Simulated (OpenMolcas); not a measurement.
## Run report: Pr³⁺ complex, multiconfigurational calculation

Pr³⁺ with 8 ligands (F; cube, 2.305 Å), embedded in CaF2 by model potentials and point charges, whose field is part of the energies. Computed at this level: state-averaged CASSCF, active space 2 electrons in the shell 4f, basis ANO-RCC-VDZP on the metal and ANO-RCC-VDZP on the ligands, DKH2 scalar Hamiltonian, spin-orbit coupling by RASSI with atomic mean-field integrals (OpenMolcas).

## Input file
```
&GATEWAY
Basis set
Pr.ANO-RCC-VDZP.
Pr1 0.0 0.0 0.0 Angstrom
End of basis
Basis set
F.ANO-RCC-VDZP.
L1 1.330792 1.330792 1.330792 Angstrom
L2 1.330792 1.330792 -1.330792 Angstrom
L3 1.330792 -1.330792 1.330792 Angstrom
L4 1.330792 -1.330792 -1.330792 Angstrom
End of basis
Basis set
Ca.EMB-AIMP.Pascual.0s.0s.ECP.CaF2.
PseudoCharge
* 21 symmetry-unique lattice sites within 7.6 angstrom
End of basis
Basis set
F.EMB-AIMP.Pascual.0s.0s.ECP.CaF2.
PseudoCharge
* 40 symmetry-unique lattice sites within 7.6 angstrom
End of basis
Symmetry
XYZ
AngMom=0.0 0.0 0.0
AMFI
RICD
XField
1348 Angstrom 0
* Evjen-weighted lattice charges
&SEWARD
&RASSCF
FileOrb=start.orb
Symmetry=1
Spin=3
nActEl=2 0 0
Inactive=35 32
Ras2=0 7
CIRoot=21 21 1
SDav=21
CIMx=300
Iter=150 100
PrWF=0.3
OrbListing=Nothing
MaxOrb=0
LevShft=1.0
>>> COPY $Project.JobIph JOB001
&RASSCF
FileOrb=start.orb
Symmetry=1
Spin=1
nActEl=2 0 0
Inactive=35 32
Ras2=0 7
CIRoot=28 28 1
SDav=28
CIMx=300
Iter=150 100
PrWF=0.3
OrbListing=Nothing
MaxOrb=0
CIOnly
LevShft=1.0
>>> COPY $Project.JobIph JOB002
&RASSI
NrOfJobIphs=2 21 27
1 2 3 4 5 6 7 8 9 10 11 12 13 14 15 16 17 18 19 20 21
1 2 3 4 5 6 7 8 9 10 11 12 13 14 15 16 17 18 19 20 21 22 23 24 25 26 27
IphNames
JOB001
JOB002
EJob
SpinOrbit
DIPRint=1.0
SOCoupling=1000.0
Subsets=2
Property=9
'ANGMOM' 1 'ANGMOM' 2 'ANGMOM' 3 'MLTPL  1' 1 'MLTPL  1' 2 'MLTPL  1' 3
'AMFI' 1 'AMFI' 2 'AMFI' 3
SOProperty=3
'ANGMOM' 1 'ANGMOM' 2 'ANGMOM' 3
```

The file start.orb holds starting orbitals from an earlier step. A driver script formed the levels outside the program, from RASSI's spin-orbit matrix and the active-space energies, averaged over the components of each term or state.

Hardware: 1 thread of Arm Neoverse V1, 24 GiB of memory available, shared host.

Launched with:
```bash
OMP_NUM_THREADS=1 MOLCAS_MEM=2457 MOLCAS_PROJECT=a pymolcas a.inp > a.log  # once for each step of the input, in one work folder
```

## Log (extracts)
```
--- SEWARD ---
Basis set label: PR.ANO-RCC...7S6P4D2F1G.

      Electronic valence basis set:
      ------------------
      Associated Effective Charge  59.000000 au
      Associated Actual Charge     59.000000 au
      Nuclear Model: Point charge

      Shell  nPrim  nBasis  Cartesian Spherical Contaminant
         s      25       7        X
         p      22       6        X
         d      15       4                 X
         f      11       2                 X
         g       4       1                 X
                  Relativistic Douglas-Kroll-Hess integrals:
                    - DKH order of Hamiltonian: 2
                    - DKH order of Properties : 0
                  Atomic mean-field integrals
--- RASSCF ---
Wave function specifications:
      -----------------------------

      Number of closed shell electrons         134
      Number of electrons in active shells       2
      Max number of holes in RAS1 space          0
      Max nr of electrons in RAS3 space          0
      Number of inactive orbitals               67
      Number of active orbitals                  7
      Number of secondary orbitals             106
      Spin quantum number                      1.0
      State symmetry                             1
Orbital specifications:
      -----------------------

      Symmetry species                           1   2
                                                ag  au
      Frozen orbitals                            0   0
      Inactive orbitals                         35  32
      Active orbitals                            0   7
      RAS1 orbitals                              0   0
      RAS2 orbitals                              0   7
      RAS3 orbitals                              0   0
      Secondary orbitals                        57  49
      Deleted orbitals                           0   0
      Number of basis functions                 92  88
      Number of CSFs                            21
      Number of root(s) required                21
      Iter CI   SX   CI       RASSCF       Energy    max ROT     max BLB   max BLB  Level Ln srch  Step   QN
          iter iter root      energy       change     param      element    value   shift minimum  type update
 Nr of preliminary CI iterations:   1
      Total energies have been shifted. Add               -10000.00 au
        1   1   10    0   -27.46359475    0.00E+00  -4.85E-02   14  53 2 -3.03E-01*  0.52   0.00    SX    NO
        2   1    9    0   -28.24530563   -7.82E-01* -1.50E-02   30  36 1 -5.08E-02*  0.69   0.00    SX    NO
        3   1    9    0   -28.30385752   -5.86E-02* -6.59E-03   30  36 1 -2.28E-02*  0.73   0.00    SX    NO
        4   1    9    0   -28.31673129   -1.29E-02*  3.23E-03   30  36 1 -1.14E-02*  0.74   0.00    SX    NO
        5   1    8    0   -28.32006937   -3.34E-03* -3.34E-03   29  36 1  6.02E-03*  0.75   2.09    LS   YES
        6   1    8    0   -28.32131798   -1.25E-03*  6.46E-04   12  49 2 -2.98E-03*  0.75   1.05    QN   YES
        7   1    7    0   -28.32139577   -7.78E-05*  4.50E-04   12  49 2 -1.24E-03*  0.75   1.70    LS   YES
        8   1    7    0   -28.32141146   -1.57E-05* -2.40E-04   12  52 2 -5.85E-04*  0.75   1.00    QN   YES
        9   1    6    0   -28.32141938   -7.92E-06* -1.34E-04   12  53 1  2.71E-04*  0.75   1.37    QN   YES
       10   1    6    0   -28.32142103   -1.65E-06* -4.79E-05   10  47 2  1.35E-04*  0.75   1.23    QN   YES
       11   1    5    0   -28.32142123   -2.01E-07* -2.50E-05   12  49 2  4.52E-05   0.75   1.25    QN   YES
       12   1    5    0   -28.32142126   -2.53E-08* -5.96E-06   11  52 1 -1.14E-05   0.75   1.15    QN   YES
       13   1    4    0   -28.32142126   -3.80E-09   2.17E-06   20  38 1  3.61E-06   0.75   1.08    QN   YES
      Convergence after 13 iterations
       14   1    4    0   -28.32142126   -3.89E-10   2.17E-06   12  49 2 -1.85E-06   0.75   1.08    QN   YES
      Natural orbitals and occupation numbers for root  1
      sym 2:   0.010787   0.000000   0.388089   0.010787   0.601124   0.601124   0.388089
      Natural orbitals and occupation numbers for root  2
      sym 2:   0.002805   0.585188   0.412008  -0.000000   0.002805   0.585188   0.412008
      Natural orbitals and occupation numbers for root  3
      sym 2:   0.608988  -0.000000   0.015630   0.375382   0.608988   0.015630   0.375382
::    RASSCF root number  1 Total energy: -10028.35085216
::    RASSCF root number  2 Total energy: -10028.35085216
::    RASSCF root number  3 Total energy: -10028.35085216
::    RASSCF root number  4 Total energy: -10028.35074995
::    RASSCF root number  5 Total energy: -10028.35074995
::    RASSCF root number  6 Total energy: -10028.34793179
::    RASSCF root number  7 Total energy: -10028.34793179
::    RASSCF root number  8 Total energy: -10028.34793179
::    RASSCF root number  9 Total energy: -10028.34527831
::    RASSCF root number 10 Total energy: -10028.34527831
::    RASSCF root number 11 Total energy: -10028.34527831
::    RASSCF root number 12 Total energy: -10028.32488105
::    RASSCF root number 13 Total energy: -10028.32045165
::    RASSCF root number 14 Total energy: -10028.32045165
::    RASSCF root number 15 Total energy: -10028.32045165
::    RASSCF root number 16 Total energy: -10028.32028781
::    RASSCF root number 17 Total energy: -10028.32028781
::    RASSCF root number 18 Total energy: -10028.32028781
::    RASSCF root number 19 Total energy: -10028.22302015
::    RASSCF root number 20 Total energy: -10028.22302015
::    RASSCF root number 21 Total energy: -10028.22302015
--- RASSCF ---
Wave function specifications:
      -----------------------------

      Number of closed shell electrons         134
      Number of electrons in active shells       2
      Max number of holes in RAS1 space          0
      Max nr of electrons in RAS3 space          0
      Number of inactive orbitals               67
      Number of active orbitals                  7
      Number of secondary orbitals             106
      Spin quantum number                      0.0
      State symmetry                             1
Orbital specifications:
      -----------------------

      Symmetry species                           1   2
                                                ag  au
      Frozen orbitals                            0   0
      Inactive orbitals                         35  32
      Active orbitals                            0   7
      RAS1 orbitals                              0   0
      RAS2 orbitals                              0   7
      RAS3 orbitals                              0   0
      Secondary orbitals                        57  49
      Deleted orbitals                           0   0
      Number of basis functions                 92  88
      Number of CSFs                            28
      Number of root(s) required                28
      Iter CI   SX   CI       RASSCF       Energy    max ROT     max BLB   max BLB  Level Ln srch  Step   QN
          iter iter root      energy       change     param      element    value   shift minimum  type update
 Nr of preliminary CI iterations:   1
        1   1    0    0-10028.25841306    0.00E+00   0.00E+00   39  46 2 -4.01E-03*  0.00   0.00    SX    NO
      Natural orbitals and occupation numbers for root  1
      sym 2:   0.958657  -0.000000   0.122909   0.030453   0.622507   0.082899   0.182575
      Natural orbitals and occupation numbers for root  2
      sym 2:   0.099221   0.000000   0.040627   0.194457   1.025524   0.488696   0.151474
      Natural orbitals and occupation numbers for root  3
      sym 2:   0.008109   0.000021   0.212740   0.777458   0.225759   0.007359   0.768554
::    RASSCF root number  1 Total energy: -10028.32100090
::    RASSCF root number  2 Total energy: -10028.32100090
::    RASSCF root number  3 Total energy: -10028.31842227
::    RASSCF root number  4 Total energy: -10028.31842227
::    RASSCF root number  5 Total energy: -10028.31842227
::    RASSCF root number  6 Total energy: -10028.31729634
::    RASSCF root number  7 Total energy: -10028.31729634
::    RASSCF root number  8 Total energy: -10028.31729634
::    RASSCF root number  9 Total energy: -10028.31226180
::    RASSCF root number 10 Total energy: -10028.25637796
::    RASSCF root number 11 Total energy: -10028.25637796
::    RASSCF root number 12 Total energy: -10028.25331035
::    RASSCF root number 13 Total energy: -10028.25331035
::    RASSCF root number 14 Total energy: -10028.25331035
::    RASSCF root number 15 Total energy: -10028.23655069
::    RASSCF root number 16 Total energy: -10028.23631981
::    RASSCF root number 17 Total energy: -10028.23631981
::    RASSCF root number 18 Total energy: -10028.23631981
::    RASSCF root number 19 Total energy: -10028.23620651
::    RASSCF root number 20 Total energy: -10028.23620651
::    RASSCF root number 21 Total energy: -10028.23108374
::    RASSCF root number 22 Total energy: -10028.23108374
::    RASSCF root number 23 Total energy: -10028.23108374
::    RASSCF root number 24 Total energy: -10028.23042338
::    RASSCF root number 25 Total energy: -10028.23042338
::    RASSCF root number 26 Total energy: -10028.23042338
::    RASSCF root number 27 Total energy: -10028.22994561
::    RASSCF root number 28 Total energy: -10028.06907871
--- RASSI ---
SPIN-FREE ENERGIES:
  (Shifted by EMIN (a.u.) =     -10028.3508521553)

 SF State       Relative EMIN(au)   Rel lowest level(eV)    D:o, cm**(-1)

     1             0.0000000000        0.0000000000              0.0000
     2             0.0000000000        0.0000000000              0.0000
     3             0.0000000000        0.0000000000              0.0000
     4             0.0001022034        0.0027810965             22.4311
     5             0.0001022034        0.0027810965             22.4311
     6             0.0029203702        0.0794673209            640.9472
     7             0.0029203702        0.0794673209            640.9472
     8             0.0029203702        0.0794673209            640.9472
     9             0.0055738488        0.1516721516           1223.3184
    10             0.0055738488        0.1516721516           1223.3184
    11             0.0055738488        0.1516721516           1223.3184
    12             0.0259711083        0.7067098590           5699.9994
    22             0.0298515903        0.8123031549           6551.6668
    23             0.0298515903        0.8123031549           6551.6668
    15             0.0304005099        0.8272400167           6672.1407
    13             0.0304005099        0.8272400167           6672.1407
    14             0.0304005099        0.8272400167           6672.1407
    18             0.0305643459        0.8316982229           6708.0986
    16             0.0305643459        0.8316982229           6708.0986
    17             0.0305643459        0.8316982229           6708.0986
    24             0.0324302225        0.8824713118           7117.6111
    25             0.0324302225        0.8824713118           7117.6111
    26             0.0324302225        0.8824713118           7117.6111
    27             0.0335561562        0.9131095262           7364.7250
    28             0.0335561562        0.9131095262           7364.7250
    29             0.0335561562        0.9131095262           7364.7250
    30             0.0385906912        1.0501062027           8469.6777
    31             0.0944745372        2.5707831229          20734.7642
    32             0.0944745372        2.5707831229          20734.7642
    33             0.0975421449        2.6542569789          21408.0263
    34             0.0975421449        2.6542569789          21408.0263
    35             0.0975421449        2.6542569789          21408.0263
    36             0.1143018048        3.1103105578          25086.3465
    37             0.1145326881        3.1165932126          25137.0195
    38             0.1145326881        3.1165932126          25137.0195
    39             0.1145326881        3.1165932126          25137.0195
    40             0.1146459848        3.1196761735          25161.8852
    41             0.1146459848        3.1196761735          25161.8852
    42             0.1197687523        3.2590737802          26286.2028
    43             0.1197687523        3.2590737802          26286.2028
Eigenvalues of complex Hamiltonian:
   -----------------------------------
  (Shifted by EMIN (a.u.) =     -10028.3508521553)

 SO State       Relative EMIN(au)   Rel lowest level(eV)    D:o, cm**(-1)

     1            -0.0116234870        0.0000000006              0.0000
     2            -0.0116234871        0.0000000003              0.0000
     3            -0.0116234871        0.0000000000              0.0000
     4            -0.0097613977        0.0506700335            408.6814
     5            -0.0092071836        0.0657509665            530.3173
     6            -0.0092071836        0.0657509666            530.3173
     7            -0.0092071836        0.0657509664            530.3173
     8            -0.0083207087        0.0898731786            724.8761
     9            -0.0083207087        0.0898731786            724.8761
    10            -0.0005226963        0.3020679059           2436.3420
    11            -0.0005226963        0.3020679060           2436.3420
    12            -0.0003896367        0.3056886401           2465.5452
    13            -0.0003896367        0.3056886405           2465.5452
    14            -0.0003896367        0.3056886411           2465.5452
    15             0.0011584695        0.3478147566           2805.3152
    16             0.0011584695        0.3478147564           2805.3152
    17             0.0011584695        0.3478147569           2805.3152
    18             0.0014819958        0.3566183554           2876.3210
    19             0.0014819958        0.3566183555           2876.3210
    20             0.0014819958        0.3566183554           2876.3210
    21             0.0092612630        0.5683030004           4583.6728
    22             0.0092612630        0.5683030003           4583.6728
    23             0.0092612630        0.5683030005           4583.6728
    24             0.0099220286        0.5862833496           4728.6941
    25             0.0104766938        0.6013765585           4850.4291
    26             0.0104766938        0.6013765579           4850.4291
    27             0.0104766938        0.6013765572           4850.4290
    28             0.0121317689        0.6464134457           5213.6760
    29             0.0121317689        0.6464134456           5213.6760
    30             0.0130107834        0.6703326494           5406.5974
    31             0.0130107834        0.6703326496           5406.5974
    32             0.0130107834        0.6703326492           5406.5974
    33             0.0139523301        0.6959534391           5613.2430
    34             0.0208048695        0.8824205368           7117.2016
    35             0.0208048695        0.8824205367           7117.2016
    36             0.0208048695        0.8824205368           7117.2016
    37             0.0220451116        0.9161692415           7389.4033
    38             0.0220451115        0.9161692414           7389.4033
    39             0.0264035026        1.0347671030           8345.9595
    40             0.0264035026        1.0347671029           8345.9595
    41             0.0264035026        1.0347671029           8345.9595
Weights of the five most important spin-orbit-free states for each spin-orbit state.

 SO State  Total energy (au)           Spin-free states, spin, and weights
 -------------------------------------------------------------------------------------------------------
    1        -0.011623       3 1.0  0.3186    5 1.0  0.2143    4 1.0  0.1745    2 1.0  0.1621    1 1.0  0.0412
    2        -0.011623       4 1.0  0.2145    2 1.0  0.1937    1 1.0  0.1853    5 1.0  0.1743    3 1.0  0.1429
    3        -0.011623       1 1.0  0.2954    5 1.0  0.1946    4 1.0  0.1942    2 1.0  0.1661    3 1.0  0.0604
    4        -0.009761       6 1.0  0.2005    7 1.0  0.2005    8 1.0  0.2005    3 1.0  0.1261    2 1.0  0.1261
    5        -0.009207       4 1.0  0.1812    3 1.0  0.1183    8 1.0  0.1110    6 1.0  0.0964   11 1.0  0.0818
    6        -0.009207       5 1.0  0.2373    8 1.0  0.1181   10 1.0  0.1086    9 1.0  0.0996    3 1.0  0.0953
    7        -0.009207       4 1.0  0.1868   11 1.0  0.1265    7 1.0  0.1161    6 1.0  0.1130    1 1.0  0.1092
    8        -0.008321       9 1.0  0.1698   11 1.0  0.1537    7 1.0  0.1248    8 1.0  0.1245    2 1.0  0.1177
    9        -0.008321      10 1.0  0.1916    6 1.0  0.1341   11 1.0  0.1101    1 1.0  0.1088    8 1.0  0.1060
   10        -0.000523       2 1.0  0.2761    1 1.0  0.2470    3 1.0  0.1862   11 1.0  0.1238    9 1.0  0.1082
   11        -0.000523       3 1.0  0.2867    1 1.0  0.2258    2 1.0  0.1968   10 1.0  0.1397    9 1.0  0.0763
   12        -0.000390       4 1.0  0.2568    8 1.0  0.2259    5 1.0  0.2132    7 1.0  0.1968    6 1.0  0.0351
```

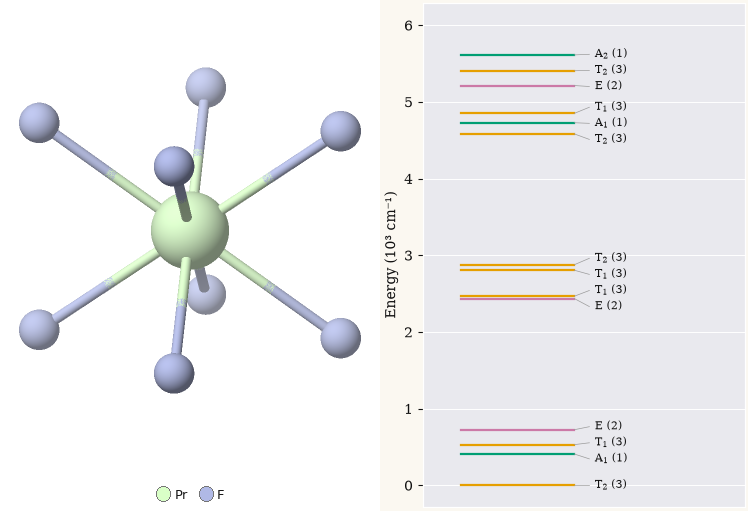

Pr³⁺ (4f²) as a dopant in CaF₂, a cluster with its 8 nearest F⁻ at 2.305 Å (cube) embedded in model potentials and point charges; the geometry was set, not optimised, and its levels. Labels give the representation in O, Td, D4 or D3 as the site allows (double group for half-integer spin) where it could be assigned and, in brackets, the degeneracy; spin-free states, where drawn, share the zero of the spin-orbit levels. The ground level is T₂, 3-fold degenerate, 98 % from states of spin multiplicity 3 (of the 28 states of multiplicity 1, 27 enter the spin-orbit step), effective J = 4.01, with |mJ| = 3 the largest share (58 %). The next level lies at 409 cm⁻¹ (A₁). The lowest J multiplet spreads over 725 cm⁻¹. The active orbitals hold 99 to 100 % metal character (Löwdin), and the Mulliken charge of the metal is +2.27.

## Key numbers

```
                                 quantity                 value
                                  outcome             converged
      energy of the lowest spin-free term  −10028.35085 hartree
    energy of the lowest spin-orbit level  −10028.36248 hartree
largest spread among components of a term              0.0 cm⁻¹
                                wall time                  35 s
                              peak memory               0.6 GiB
```

## Notes

Without dynamic correlation the splittings between terms come out too large, often by 20 to 50 %. Limits: the geometry is set by hand, with no relaxation.
